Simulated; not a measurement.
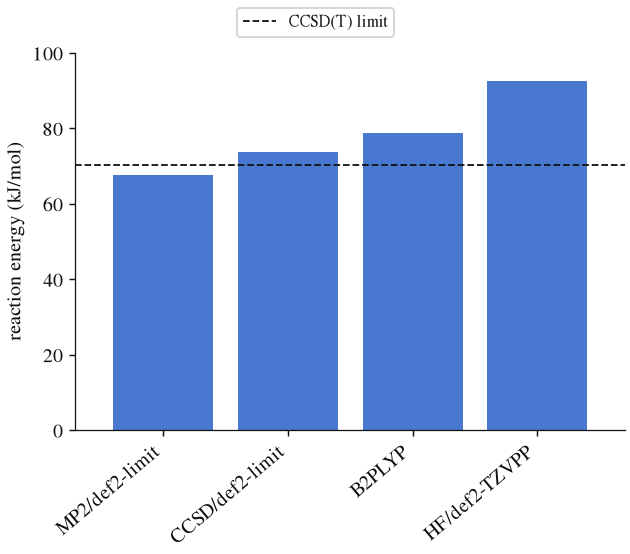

Electronic reaction energy of BH₂OF (OBF) + CH₃FS (FCS) → CH₃BF₂S (FBSCF) + H₂O (O) (SMILES in brackets) at several levels (functionals in def2-TZVPP unless a basis is named), isolated molecules at PBE0-D4 triple-zeta geometries, minima by their frequencies, no zero-point or thermal terms. The line is frozen-core CCSD(T) at the basis limit (MP2 extrapolated from triple and quadruple zeta, plus CCSD(T) less MP2 in a smaller set). B2PLYP holds a correlation term that converges slowly with the basis, so part of the distance to the limit is basis error. No dispersion term is added to B2PLYP. The limit lies 4.2 kJ/mol from CCSD(T)/def2-TZVPP, so the line itself is uncertain by a part of that.

What do zero-point energy and temperature add?

Answer. Zero-point change −1.2 kJ/mol; at 298.15 K and 1 bar the CCSD(T) limit plus thermal terms gives an enthalpy of reaction of 72.8 and a free energy of 75.7 kJ/mol (harmonic PBE0-D4 modes, ideal gas).

Give the values.

Answer.
| level | kJ/mol | less CCSD(T) limit |
| --- | --- | --- |
| MP2/def2-limit | 67.7 | −2.6 |
| CCSD/def2-limit | 73.8 | 3.5 |
| B2PLYP | 78.8 | 8.5 |
| HF/def2-TZVPP | 92.6 | 22.3 |
| CCSD(T) limit | 70.3 | 0.0 |

Note: one conformer of each flexible molecule.
